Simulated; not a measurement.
## TmGa₃Hg₃As₂N₄: single-point calculation

TmGa₃Hg₃As₂N₄ (R-3m, 13 atoms in the cell), computed with DFT, PBE, plane waves, PAW.

The structure was built on a prototype by a generator; it need not be a known phase. The run did not end well.

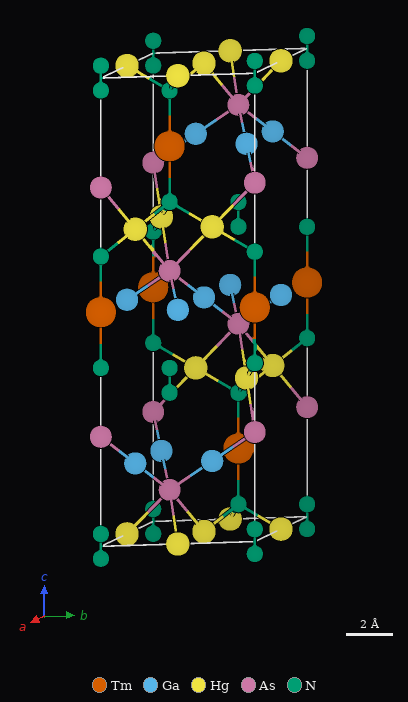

Figure 1. The structure (ball-and-stick view of the cell 3 times as large as that of the calculation, set on its symmetry axes, seen slightly off an axis).

**Input file**
```yaml
crystal:
  lattice:
    - [3.476317094875, 2.007052608955, 7.034396182812]
    - [-3.476317094875, 2.007052608955, 7.034396182812]
    - [0.0, -4.014105222588, 7.034396181477]
  atoms:
    - { symbol: Tm, position: [0.5, 0.5, 0.5], spin: 2.0 }
    - { symbol: Ga, position: [0.0, 0.0, 0.5] }
    - { symbol: Ga, position: [0.5, 0.0, 0.0] }
    - { symbol: Ga, position: [0.0, 0.5, 0.0] }
    - { symbol: Hg, position: [0.5, 0.5, 0.0] }
    - { symbol: Hg, position: [0.0, 0.5, 0.5] }
    - { symbol: Hg, position: [0.5, 0.0, 0.5] }
    - { symbol: As, position: [0.7661786905, 0.7661786905, 0.7661786905] }
    - { symbol: As, position: [0.2338213095, 0.2338213095, 0.2338213095] }
    - { symbol: "N", position: [0.9736035109, 0.9736035109, 0.9736035109] }
    - { symbol: "N", position: [0.0263964891, 0.0263964891, 0.0263964891] }
    - { symbol: "N", position: [0.6189292324, 0.6189292324, 0.6189292324] }
    - { symbol: "N", position: [0.3810707676, 0.3810707676, 0.3810707676] }
basis:
  ecutwfc: 420
  ecutrho_ratio: 4
kpoints:
  mp_grid: { grid: [4, 4, 4] }
hamiltonian:
  xc: pbe
scf:
  occupations: { method: gaussian, width: 0.05 }
  mixing: { algorithm: anderson, beta: 1.0, ndim: 1, preconditioner: none }
  max_iter: 60
output:
  forces: true
  stress: true
magnetization:
  spin_polarized: true
```

Machine: 8 threads of Intel Xeon (Sapphire Rapids), 128 GiB of memory available, shared host.

Command:
```bash
dft run input.yaml --threads 8 --pin off --max-ram 14336MiB --backend cpu --events-out ev --progress --plain --runs-dir out
```

**The program's output**
```
Warning: where this run starts from atoms, the 4f shell of Tm (site 0, from 0) starts with a moment of 1.50 μB, by Hund's first rule and in the place of the 2.00 μB that the deck gives it, the electrons of either spin spread evenly over its orbitals. The first iterations hold it so, then one of them chooses the order of the orbitals in the run's own bands; that SCF has its whole band count from the start. To start from spheres of the given moment, with no order chosen, type scf.initial_density.shell_occupations: []
Engine: dft, x86_64-unknown-linux-gnu
Pseudopotentials: kind: paw
Pseudopotential: Tm, paw, valence charge 23, recommended cutoff 420 eV (normal), Tm.paw
Pseudopotential: Ga, paw, valence charge 13, recommended cutoff 420 eV (normal), Ga.paw
Pseudopotential: Hg, paw, valence charge 20, recommended cutoff 420 eV (normal), Hg.paw
Pseudopotential: As, paw, valence charge 15, recommended cutoff 420 eV (normal), As.paw
Pseudopotential: N, paw, valence charge 5, recommended cutoff 420 eV (normal), N.paw
Functional definition: PBE
  parameter kappa = 0.804
  parameter beta = 0.06672455060314922
  exchange = pbe_x(kappa = kappa, mu = beta*pi^2/3)
  correlation = pbe_c(beta = beta)
Crystal: 13 atoms, lattice volume = 294.480 Å³
Basis set: ecut = 420 eV, 5807 PW (Γ), exchange–correlation on 120×120×120 points (8 copies of the dense FFT grid, shifted against one another)
Bands: 105, of which v1, the nominal top of the filled ones, is band 86 counted from 1 (85 counted from 0)
Symmetry: 12 space group operations
Space group: R-3m (ITA 166), of the structure as read, at distance tolerance 6.7e-5 Å
Magnetic group: BNS 166.97 (UNI 1327), of the structure as read, at distance tolerance 6.7e-5 Å
k-points: 13 of 64
Non-local potential: Tm, projectors of the file, l = 0: 3, l = 1: 2, l = 2: 2, l = 3: 3
Non-local potential: Ga, projectors of the file, l = 0: 2, l = 1: 2, l = 2: 3, l = 3: 1
Non-local potential: Hg, projectors of the file, l = 0: 3, l = 1: 2, l = 2: 2, l = 3: 1
Non-local potential: As, projectors of the file, l = 0: 2, l = 1: 2, l = 2: 3, l = 3: 1
Non-local potential: N, projectors of the file, l = 0: 2, l = 1: 2, l = 2: 1
PAW form: soft (Blöchl's): semilocal exchange-correlation on the pseudo side does not see the compensation charge
PAW one-centre angular grid: Tm, 590 points (default); XC on 64 Gauss nodes
PAW one-centre angular grid: Ga, 590 points (default); XC on 64 Gauss nodes
PAW one-centre angular grid: Hg, 590 points (default); XC on 64 Gauss nodes
PAW one-centre angular grid: As, 590 points (default); XC on 64 Gauss nodes
PAW one-centre angular grid: N, 110 points (default); XC on 64 Gauss nodes
Initial wavefunctions: pseudopotential atomic-orbital guess
Functional: x = pbe(κ = 0.804, μ = 0.2195149727645171), c = pbe(β = 0.06672455060314922)
SCF iter   1: F=—  HF=-76965.539794 eV  |F-HF|=—  |Δ(HF+E_count)|=         —  Δρ=5.33e-2 (↑3.39e-2 ↓5.33e-2)  dr2=6.92e1  dr2_m=6.98e-1  M=0.943 μB ∫|m|=1.227 μB  β_m=1.00  ethr=3.10e-3  ⟨swp⟩=4.9  Hψ=10994  notcnv=0  defer=49
SCF iter   2: F=—  HF=-77514.733656 eV  |F-HF|=—  |Δ(HF+E_count)|=    5.49e2  Δρ=5.31e-1 (↑5.31e-1 ↓4.60e-1)  dr2=3.66e3  dr2_m=3.61e0  M=-0.033 μB ∫|m|=0.101 μB  β_m=1.00  ethr=3.10e-3  ⟨swp⟩=15.3  Hψ=16439  notcnv=0  defer=341
SCF iter   3: F=—  HF=-93263.240194 eV  |F-HF|=—  |Δ(HF+E_count)|=    1.57e4  Δρ=1.68e0 (↑1.68e0 ↓1.68e0)  dr2=7.58e4  dr2_m=7.85e-2  M=-0.560 μB ∫|m|=0.640 μB  β_m=1.00  ethr=3.10e-3  ⟨swp⟩=32.8  Hψ=84483  notcnv=0  defer=436
SCF iter   4: F=—  HF=-169291.726288 eV  |F-HF|=—  |Δ(HF+E_count)|=    7.60e4  Δρ=2.20e0 (↑2.18e0 ↓2.20e0)  dr2=1.38e5  dr2_m=7.83e-1  M=-0.375 μB ∫|m|=1.683 μB  β_m=1.00  ethr=3.10e-3  ⟨swp⟩=46.0  Hψ=181320  notcnv=1526  defer=468
SCF iter   5: F=—  HF=-164882.869913 eV  |F-HF|=—  |Δ(HF+E_count)|=    4.41e3  Δρ=2.54e0 (↑2.53e0 ↓2.54e0)  dr2=1.38e5  dr2_m=6.72e-1  M=0.000 μB ∫|m|=0.076 μB  β_m=1.00  ethr=3.10e-3  ⟨swp⟩=32.8  Hψ=93161  notcnv=1  defer=450
SCF iter   6: F=—  HF=-166404.188989 eV  |F-HF|=—  |Δ(HF+E_count)|=    1.52e3  Δρ=2.50e0 (↑2.45e0 ↓2.50e0)  dr2=1.29e5  dr2_m=2.85e0  M=-1.496 μB ∫|m|=4.111 μB  β_m=1.00  ethr=3.10e-3  ⟨swp⟩=46.0  Hψ=191392  notcnv=1741  defer=494
WARN: SCF iteration 6: the Harris–Foulkes energy stands at -1.6640e5 eV, against -76965.5398 eV at iteration 1 (that of least residual so far), and has stood under the runaway watch's bar for 3 iterations running; the SCF is not ended for it (`scf.max_iter` in the input reference has the rule and what to try)
SCF iter   7: F=—  HF=-156704.257471 eV  |F-HF|=—  |Δ(HF+E_count)|=    9.70e3  Δρ=2.50e0 (↑2.45e0 ↓2.50e0)  dr2=1.28e5  dr2_m=2.89e0  M=-0.097 μB ∫|m|=0.147 μB  β_m=1.00  ethr=3.10e-3  ⟨swp⟩=33.4  Hψ=87618  notcnv=0  defer=434
SCF iter   8: F=—  HF=-164295.227647 eV  |F-HF|=—  |Δ(HF+E_count)|=    7.59e3  Δρ=2.49e0 (↑2.48e0 ↓2.49e0)  dr2=1.28e5  dr2_m=5.48e-1  M=-0.812 μB ∫|m|=2.693 μB  β_m=1.00  ethr=3.10e-3  ⟨swp⟩=46.0  Hψ=192935  notcnv=1764  defer=461
SCF iter   9: F=—  HF=-157322.432104 eV  |F-HF|=—  |Δ(HF+E_count)|=    6.97e3  Δρ=2.50e0 (↑2.48e0 ↓2.50e0)  dr2=1.30e5  dr2_m=5.52e-1  M=-0.012 μB ∫|m|=0.180 μB  β_m=1.00  ethr=3.10e-3  ⟨swp⟩=34.8  Hψ=87112  notcnv=0  defer=405
SCF iter  10: F=—  HF=-166682.191472 eV  |F-HF|=—  |Δ(HF+E_count)|=    9.36e3  Δρ=2.50e0 (↑2.47e0 ↓2.50e0)  dr2=1.31e5  dr2_m=1.63e0  M=-0.031 μB ∫|m|=2.327 μB  β_m=1.00  ethr=3.10e-3  ⟨swp⟩=46.0  Hψ=193875  notcnv=1771  defer=486
```

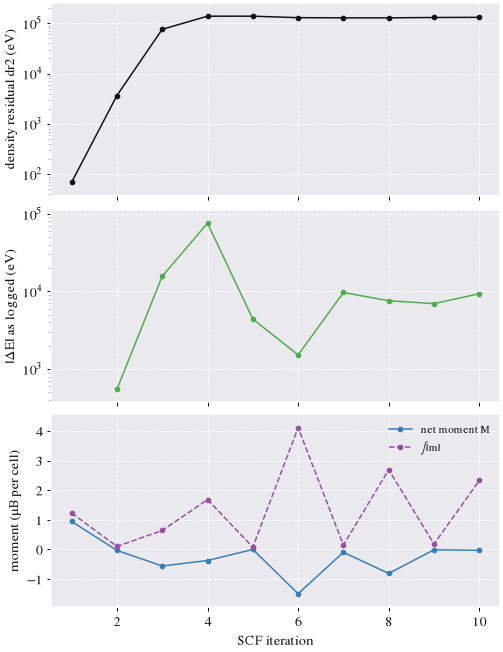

Figure 2. Convergence of the self-consistent field: density residual dr2, size of the energy change and magnetic moment against the SCF iteration. The run ended after 10 iterations. The net moment doesn't settle. Over the last steps it still swings between −1.5 and 0.0 μB per cell.

```
Error: SIGTERM received: cancelled by the caller after 10 completed SCF iterations
```

**Outcome**

| quantity | value |
| --- | --- |
| outcome | stopped at the time limit |
| space group (tolerance 0.01 Å) | R-3m (166) |
| wall time | 82 s (CPU time 9.2 min) |
| peak memory | 1.9 GiB |

**What went wrong**

A setting was made wrong on purpose: mixing far too strong (`scf.mixing`). Undamped mixing lets the charge slosh. The run was cut off by its time limit, so the output is incomplete. Notes on the run: an open shell starts evenly filled, which can trap a high state; cancelled by the caller after 10 completed SCF iterations.
